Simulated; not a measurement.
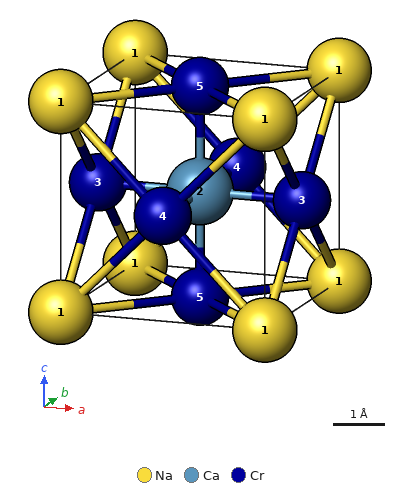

The structure as given in the input (ball-and-stick view of the cell of the calculation, seen slightly off an axis; atoms are numbered from 1 in the order of the input). An atom can appear more than once, as a periodic image.

Geometry relaxation, with input and output: NaCaCr3 (part 1 of 3)

The run: geometry relaxation of NaCaCr3 (Pm-3m, 5 atoms in the cell). Method and program: DFT PBE, scalar-relativistic, plane waves, PAW, spin-polarised.

The structure was made by swapping elements on the sites of another compound; it need not be a known phase. It belongs to a series of runs on one base structure; here: cubic perovskite type (Pm-3m, No. 221). Figures and captions count atoms from 1; the log counts them from 0 in places.

**Input file**
```yaml
crystal:
  lattice:
    - [4.3038055432, 0.0, 0.0]
    - [0.0, 4.3038055432, 0.0]
    - [0.0, 0.0, 4.3038055432]
  atoms:
    - { symbol: Na, position: [0.0, 0.0, 0.0] }
    - { symbol: Ca, position: [0.5, 0.5, 0.5] }
    - { symbol: Cr, position: [0.0, 0.5, 0.5], spin: 2.68 }
    - { symbol: Cr, position: [0.5, 0.0, 0.5], spin: 2.68 }
    - { symbol: Cr, position: [0.5, 0.5, 0.0], spin: 2.68 }
basis:
  ecutwfc: 420
kpoints:
  mp_grid: { grid: [4, 4, 4] }
hamiltonian:
  xc: pbe
scf:
  occupations: { method: gaussian, width: 0.1 }
  lower_state_search: "off"
output:
  forces: true
  stress: true
  eigenvalues: true
  populations: true
magnetization:
  spin_polarized: true
relax:
  adjacent_minimum: "off"
  f_tol: 0.04
  max_steps: 70
  cell: { stress_tol: 0.4 }
```

Machine: 1 thread of Arm Neoverse V1, 24 GiB of memory available, shared host.

Launch command:
```bash
dft run input.yaml --threads 1 --pin off --max-ram 2560MiB --backend cpu --events-out ev --progress --plain --runs-dir out
```

**The program's output**
```
Engine: dft, aarch64-unknown-linux-gnu
Pseudopotentials: kind: paw
Pseudopotential: Na, paw, valence charge 9, recommended cutoff 420 eV (normal), Na.paw
Pseudopotential: Ca, paw, valence charge 10, recommended cutoff 420 eV (normal), Ca.paw
Pseudopotential: Cr, paw, valence charge 14, recommended cutoff 420 eV (normal), Cr.paw
Functional definition: PBE
  parameter kappa = 0.804
  parameter beta = 0.06672455060314922
  exchange = pbe_x(kappa = kappa, mu = beta*pi^2/3)
  correlation = pbe_c(beta = beta)
Crystal: 5 atoms, lattice volume = 79.718 Å³
Basis set: ecut = 420 eV, 1551 PW (Γ), exchange–correlation on 60×60×60 points (8 copies of the dense FFT grid, shifted against one another)
Bands: 42, of which v1, the nominal top of the filled ones, is band 31 counted from 1 (30 counted from 0)
Symmetry: 48 space group operations
Space group: Pm-3m (ITA 221), of the structure as read, at distance tolerance 4.3e-5 Å
Magnetic group: BNS 221.92 (UNI 1594), of the structure as read, at distance tolerance 4.3e-5 Å
k-points: 10 of 64
Non-local potential: Na, projectors of the file, l = 0: 3, l = 1: 2, l = 2: 1
Non-local potential: Ca, projectors of the file, l = 0: 3, l = 1: 2, l = 2: 2
Non-local potential: Cr, projectors of the file, l = 0: 3, l = 1: 2, l = 2: 3, l = 3: 1
PAW form: soft (Blöchl's): semilocal exchange-correlation on the pseudo side does not see the compensation charge
PAW one-centre angular grid: Na, 110 points (default); XC on 64 Gauss nodes
PAW one-centre angular grid: Ca, 110 points (default); XC on 64 Gauss nodes
PAW one-centre angular grid: Cr, 590 points (default); XC on 64 Gauss nodes
Initial density: superposition of atomic densities (chi_scale 0.1, normalization cell, long waves kept (reshape's long-wave potential 0.00 eV rms))
Starting moments: Σ|m| = 8.04 μB on 3 of 5 sites
Initial wavefunctions: pseudopotential atomic-orbital guess
Functional: x = pbe(κ = 0.804, μ = 0.2195149727645171), c = pbe(β = 0.06672455060314922)
SCF iter   1: F=—  HF=-13434.683838 eV  |F-HF|=—  |Δ(HF+E_count)|=         —  Δρ=2.22e-1 (↑2.22e-1 ↓8.95e-2)  dr2=8.52e1  dr2_m=6.71e0  M=4.524 μB ∫|m|=4.965 μB  β_m=0.30  ethr=3.10e-3  ⟨swp⟩=7.7  Hψ=3731  notcnv=0
preconditioner: auto → Kerker (q_TF=auto, 2.609 Å⁻¹)  [metal: Δε(μ)=0.005 eV  Ē_g=4.602 eV  σ=0.100 eV  W_gap=0.03  n_scr=26 (ndim 8)  ℏωp=19.1 eV  f_vac=0.000  D(μ)=7.26/eV (n_scr^D=80)]
spin=Collinear: Kerker preconditioning applied to the charge; magnetization (m = ρ↑ − ρ↓) channel mixes plain (no charge-response kernel on spin).
SCF iter   2: F=—  HF=-13423.756606 eV  |F-HF|=—  |Δ(HF+E_count)|=    1.09e1  Δρ=3.72e-2 (↑2.03e-2 ↓3.72e-2)  dr2=2.87e0  dr2_m=1.46e-1  M=7.020 μB ∫|m|=7.152 μB  β_m=1.00  ethr=3.10e-3  ⟨swp⟩=3.4  Hψ=2048  notcnv=0  defer=58
SCF iter   3: F=—  HF=-13423.555674 eV  |F-HF|=—  |Δ(HF+E_count)|=   2.01e-1  Δρ=2.14e-2 (↑2.14e-2 ↓1.81e-2)  dr2=1.17e0  dr2_m=9.08e-2  M=7.594 μB ∫|m|=7.677 μB  β_m=1.00  ethr=3.10e-3  ⟨swp⟩=2.6  Hψ=1396  notcnv=0  defer=49
SCF iter   4: F=—  HF=-13423.327354 eV  |F-HF|=—  |Δ(HF+E_count)|=   2.28e-1  Δρ=1.17e-2 (↑1.06e-2 ↓1.17e-2)  dr2=1.93e-1  dr2_m=5.78e-2  M=8.146 μB ∫|m|=8.202 μB  β_m=1.00  ethr=1.92e-3  ⟨swp⟩=2.3  Hψ=1188  notcnv=0  defer=49
SCF iter   5: F=—  HF=-13423.339012 eV  |F-HF|=—  |Δ(HF+E_count)|=   1.17e-2  Δρ=7.24e-3 (↑7.24e-3 ↓3.55e-3)  dr2=6.54e-2  dr2_m=1.22e-2  M=8.327 μB ∫|m|=8.389 μB  β_m=1.00  ethr=3.17e-4  ⟨swp⟩=2.1  Hψ=1362  notcnv=0  defer=48
SCF iter   6: F=—  HF=-13423.357789 eV  |F-HF|=—  |Δ(HF+E_count)|=   1.88e-2  Δρ=4.15e-3 (↑4.15e-3 ↓2.24e-3)  dr2=3.14e-2  dr2_m=2.78e-3  M=8.405 μB ∫|m|=8.470 μB  β_m=0.30  ethr=1.07e-4  ⟨swp⟩=1.7  Hψ=910  notcnv=0  defer=44
Mixer restart at iter 6: flushing history
spin-set hold released at iteration 6 (site moments contracting): the magnetisation degrees of freedom join the quasi-Newton model from the next iteration; the mixer history was flushed
SCF iter   7: F=—  HF=-13423.386992 eV  |F-HF|=—  |Δ(HF+E_count)|=   2.92e-2  Δρ=3.30e-3 (↑3.30e-3 ↓2.21e-3)  dr2=1.73e-2  dr2_m=2.83e-3  M=8.439 μB ∫|m|=8.504 μB  β_m=0.65  ethr=5.15e-5  ⟨swp⟩=1.4  Hψ=809  notcnv=0  defer=44
SCF iter   8: F=—  HF=-13423.420058 eV  |F-HF|=—  |Δ(HF+E_count)|=   3.31e-2  Δρ=3.64e-3 (↑3.64e-3 ↓2.18e-3)  dr2=4.72e-3  dr2_m=5.89e-3  M=8.624 μB ∫|m|=8.687 μB  β_m=0.82  ethr=2.84e-5  ⟨swp⟩=2.0  Hψ=1324  notcnv=0  defer=44
SCF iter   9: F=—  HF=-13423.421192 eV  |F-HF|=—  |Δ(HF+E_count)|=   1.13e-3  Δρ=1.93e-3 (↑6.80e-4 ↓1.93e-3)  dr2=2.96e-3  dr2_m=7.90e-4  M=8.678 μB ∫|m|=8.740 μB  β_m=0.91  ethr=7.74e-6  ⟨swp⟩=2.1  Hψ=1387  notcnv=0  defer=44
SCF iter  10: F=—  HF=-13423.423050 eV  |F-HF|=—  |Δ(HF+E_count)|=   1.86e-3  Δρ=3.08e-3 (↑3.08e-3 ↓9.29e-4)  dr2=4.23e-3  dr2_m=2.71e-3  M=8.854 μB ∫|m|=8.916 μB  β_m=0.96  ethr=4.86e-6  ⟨swp⟩=2.0  Hψ=1327  notcnv=0  defer=44
SCF iter  11: F=—  HF=-13423.423862 eV  |F-HF|=—  |Δ(HF+E_count)|=   8.13e-4  Δρ=2.09e-3 (↑2.09e-3 ↓5.12e-4)  dr2=2.65e-3  dr2_m=1.04e-3  M=8.956 μB ∫|m|=9.017 μB  β_m=0.98  ethr=4.86e-6  ⟨swp⟩=2.0  Hψ=983  notcnv=0  defer=44
SCF iter  12: F=—  HF=-13423.423825 eV  |F-HF|=—  |Δ(HF+E_count)|=   3.74e-5  Δρ=4.90e-4 (↑4.90e-4 ↓1.74e-4)  dr2=1.21e-4  dr2_m=6.73e-5  M=9.025 μB ∫|m|=9.086 μB  β_m=0.99  ethr=4.35e-6  ⟨swp⟩=2.4  Hψ=1180  notcnv=0  defer=44
SCF iter  13: F=—  HF=-13423.423833 eV  |F-HF|=—  |Δ(HF+E_count)|=   8.16e-6  Δρ=4.86e-5 (↑4.15e-5 ↓4.86e-5)  dr2=1.47e-5  dr2_m=1.09e-7  M=9.045 μB ∫|m|=9.105 μB  β_m=0.99  ethr=1.99e-7  ⟨swp⟩=2.0  Hψ=1327  notcnv=0  defer=44
SCF iter  14: F=—  HF=-13423.423655 eV  |F-HF|=—  |Δ(HF+E_count)|=   1.79e-4  Δρ=2.22e-5 (↑2.22e-5 ↓1.22e-5)  dr2=6.60e-7  dr2_m=8.06e-8  M=9.047 μB ∫|m|=9.108 μB  β_m=1.00  ethr=2.42e-8  ⟨swp⟩=2.0  Hψ=1339  notcnv=0  defer=44
iter 15 did not close the SCF: its close was put off until two iterations running show no level that it waits for move by more than its bar (scf_convergence_deferred on its scf_iter line)
SCF iter  15: F=-13423.423655 eV  HF=-13423.423655 eV  |F-HF|=7.84e-9  |Δ(HF+E_count)|=   3.58e-8  Δρ=3.54e-6 (↑3.54e-6 ↓3.02e-6)  dr2=2.67e-8  dr2_m=2.58e-9  M=9.047 μB ∫|m|=9.108 μB  β_m=1.00  ethr=1.64e-10  ⟨swp⟩=8.2  Hψ=3523  notcnv=0
iter 16 did not close the SCF: its close was put off until two iterations running show no level that it waits for move by more than its bar (scf_convergence_deferred on its scf_iter line)
SCF iter  16: F=-13423.423655 eV  HF=-13423.423655 eV  |F-HF|=1.70e-9  |Δ(HF+E_count)|=   1.29e-9  Δρ=1.94e-6 (↑1.94e-6 ↓1.29e-6)  dr2=3.02e-9  dr2_m=1.15e-9  M=9.047 μB ∫|m|=9.108 μB  β_m=0.96  ethr=4.37e-11  ⟨swp⟩=1.4  Hψ=2234  notcnv=0
SCF iter  17: F=-13423.423655 eV  HF=-13423.423655 eV  |F-HF|=3.22e-10  |Δ(HF+E_count)|=  5.60e-10  Δρ=7.06e-7 (↑7.06e-7 ↓3.44e-7)  dr2=5.07e-10  dr2_m=7.79e-11  M=9.047 μB ∫|m|=9.108 μB  ethr=4.96e-12  ⟨swp⟩=1.0  Hψ=2219  notcnv=0
SCF 1 converged in 17 iterations: F = -13423.423655 eV  dr2 = 5.07e-10
  greatest PAW one-centre occupation: 1.000 electrons in one spin orbital (limit 2), on the Cr atom at site 4 (counted from 0), in its partial waves of l = 0
relax step   1: F+E_penalty+E_count = -13423.42365463 eV  Δ(F+E_penalty+E_count) = +0.000e0 eV  max|allowed force component| = 5.882e-29 eV/Å  Δτ_max = 0.0000 Å  P = +23.628 GPa  Ω = 79.718 Å³  (17 SCF iters, dr2 threshold 1.00e-7 eV, accepted)
Crystal: 5 atoms, lattice volume = 92.060 Å³
Basis set: ecut = 420 eV, 1791 PW (Γ), exchange–correlation on 60×60×60 points (8 copies of the dense FFT grid, shifted against one another)
Initial density: handed on by an earlier stage of this run
Starting moments: Σ|m| = 8.04 μB on 3 of 5 sites; this step starts from the density that it was given
Initial wavefunctions: those handed on with the density
iter 1 solved again at ethr=1.76e-3 eV; its pass at ethr=3.10e-3 eV (dr2=1.07e0 eV) is discarded
SCF iter   1: F=—  HF=-13424.958189 eV  |F-HF|=—  |Δ(HF+E_count)|=         —  Δρ=2.96e-2 (↑2.96e-2 ↓1.30e-2)  dr2=1.09e0  dr2_m=2.87e-1  M=9.859 μB ∫|m|=9.978 μB  β_m=0.30  ethr=1.76e-3  ⟨swp⟩=1.0  Hψ=3798  notcnv=0
preconditioner: auto → Kerker (q_TF=auto, 2.547 Å⁻¹)  [metal: Δε(μ)=0.053 eV  Ē_g=8.033 eV  σ=0.100 eV  W_gap=0.29  n_scr=26 (ndim 8)  ℏωp=20.1 eV  f_vac=0.000  D(μ)=4.68/eV (n_scr^D=32)]
spin=Collinear: Kerker preconditioning applied to the charge; magnetization (m = ρ↑ − ρ↓) channel mixes plain (no charge-response kernel on spin).
SCF iter   2: F=—  HF=-13424.839071 eV  |F-HF|=—  |Δ(HF+E_count)|=   1.19e-1  Δρ=1.16e-2 (↑1.12e-2 ↓1.16e-2)  dr2=2.78e-1  dr2_m=8.45e-2  M=9.805 μB ∫|m|=9.910 μB  β_m=0.40  ethr=1.76e-3  ⟨swp⟩=2.2  Hψ=1235  notcnv=0
preconditioner: auto → Resta (q_TF=auto, 2.547 Å⁻¹)  ε∞=21.4  [insulator: Δε(μ)=0.096 eV  Ē_g=3.930 eV  σ=0.100 eV  W_gap=0.50  n_scr=26 (ndim 8)  ℏωp=17.7 eV  f_vac=0.000  D(μ)=5.23/eV (n_scr^D=56)  ε∞_Penn≈21.4]
spin=Collinear: Resta preconditioning applied to the charge; magnetization (m = ρ↑ − ρ↓) channel mixes plain (no charge-response kernel on spin).
SCF iter   3: F=—  HF=-13424.817417 eV  |F-HF|=—  |Δ(HF+E_count)|=   2.17e-2  Δρ=7.76e-3 (↑7.76e-3 ↓5.91e-3)  dr2=7.96e-2  dr2_m=3.17e-2  M=9.813 μB ∫|m|=9.923 μB  β_m=0.52  ethr=4.55e-4  ⟨swp⟩=2.1  Hψ=1203  notcnv=0
SCF iter   4: F=—  HF=-13424.816706 eV  |F-HF|=—  |Δ(HF+E_count)|=   7.11e-4  Δρ=2.36e-3 (↑2.36e-3 ↓1.22e-3)  dr2=6.72e-3  dr2_m=1.28e-3  M=9.824 μB ∫|m|=9.934 μB  β_m=0.69  ethr=1.31e-4  ⟨swp⟩=2.0  Hψ=1253  notcnv=0  defer=1
SCF iter   5: F=—  HF=-13424.816195 eV  |F-HF|=—  |Δ(HF+E_count)|=   5.11e-4  Δρ=5.01e-4 (↑5.01e-4 ↓3.05e-4)  dr2=9.99e-4  dr2_m=4.55e-5  M=9.836 μB ∫|m|=9.946 μB  β_m=0.84  ethr=1.10e-5  ⟨swp⟩=2.0  Hψ=1073  notcnv=0  defer=2
SCF iter   6: F=—  HF=-13424.815909 eV  |F-HF|=—  |Δ(HF+E_count)|=   2.86e-4  Δρ=1.37e-4 (↑1.37e-4 ↓1.36e-4)  dr2=1.07e-4  dr2_m=2.09e-6  M=9.837 μB ∫|m|=9.947 μB  β_m=0.92  ethr=1.64e-6  ⟨swp⟩=2.0  Hψ=1019  notcnv=0  defer=2
SCF iter   7: F=—  HF=-13424.816163 eV  |F-HF|=—  |Δ(HF+E_count)|=   2.55e-4  Δρ=6.15e-5 (↑6.15e-5 ↓4.64e-5)  dr2=1.59e-5  dr2_m=1.98e-7  M=9.838 μB ∫|m|=9.948 μB  β_m=0.92  ethr=1.75e-7  ⟨swp⟩=2.0  Hψ=1061  notcnv=0  defer=2
SCF iter   8: F=—  HF=-13424.816158 eV  |F-HF|=—  |Δ(HF+E_count)|=   5.09e-6  Δρ=3.43e-5 (↑3.43e-5 ↓1.57e-5)  dr2=1.67e-6  dr2_m=1.70e-7  M=9.838 μB ∫|m|=9.948 μB  β_m=0.96  ethr=2.60e-8  ⟨swp⟩=2.0  Hψ=1031  notcnv=0  defer=2
iter 9 did not close the SCF: its close was put off until two iterations running show no level that it waits for move by more than its bar (scf_convergence_deferred on its scf_iter line)
SCF iter   9: F=-13424.816158 eV  HF=-13424.816158 eV  |F-HF|=6.67e-8  |Δ(HF+E_count)|=   4.57e-9  Δρ=5.74e-6 (↑5.74e-6 ↓5.58e-6)  dr2=9.94e-8  dr2_m=2.38e-9  M=9.838 μB ∫|m|=9.948 μB  β_m=0.98  ethr=8.20e-10  ⟨swp⟩=6.9  Hψ=2895  notcnv=0
iter 10 did not close the SCF: its close was put off until two iterations running show no level that it waits for move by more than its bar (scf_convergence_deferred on its scf_iter line)
SCF iter  10: F=-13424.816158 eV  HF=-13424.816158 eV  |F-HF|=6.81e-8  |Δ(HF+E_count)|=   1.18e-8  Δρ=8.29e-6 (↑8.29e-6 ↓1.61e-6)  dr2=8.32e-8  dr2_m=1.10e-8  M=9.838 μB ∫|m|=9.948 μB  β_m=0.99  ethr=1.63e-10  ⟨swp⟩=1.4  Hψ=2347  notcnv=0
SCF iter  11: F=-13424.816158 eV  HF=-13424.816158 eV  |F-HF|=1.39e-8  |Δ(HF+E_count)|=   7.95e-9  Δρ=3.72e-6 (↑3.72e-6 ↓8.34e-7)  dr2=1.79e-8  dr2_m=2.27e-9  M=9.838 μB ∫|m|=9.948 μB  ethr=1.36e-10  ⟨swp⟩=1.8  Hψ=1921  notcnv=0
SCF 2 converged in 11 iterations: F = -13424.816158 eV  dr2 = 1.79e-8
```

The PBE cell relaxation behind this (5 atoms in its input) took 2 min of wall time on one thread of Arm Neoverse V1. The machine was shared, so the time is rough. The program was a development build.
